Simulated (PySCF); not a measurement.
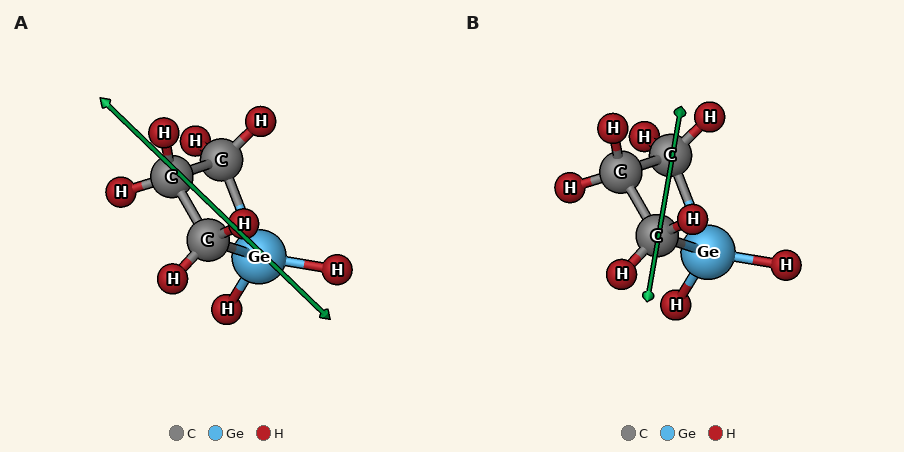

The double arrows show the directions of two transition dipoles from the ground state (lengths mean nothing). The computed structure is the end point of a GFN2-xTB optimisation. No frequency run is at hand to confirm it as a minimum. Level of theory: TDDFT ωB97X-D/def2-SVPD, vertical, gas phase, core orbitals frozen in the response (PySCF 2.14.0).

Question: One belongs to singlet state 4 and one to singlet state 5. Which is which?

Answer: A: state 4, 7.81 eV (159 nm), oscillator strength 0.047, mainly HOMO−1 → LUMO+1 (weight 0.68).
B: state 5, 7.99 eV (155 nm), oscillator strength 0.12, mainly HOMO → LUMO+2 (weight 0.70).

The geometry is semi-empirical. Around Ge such bond lengths and angles can be off by a tenth of an ångström or more and by several degrees, and values that hang on the shape move with them.

The TDDFT wB97X-D/def2-SVPD run behind this (12 atoms in its input) needed 18 s (wall time) on one thread (processor not recorded).
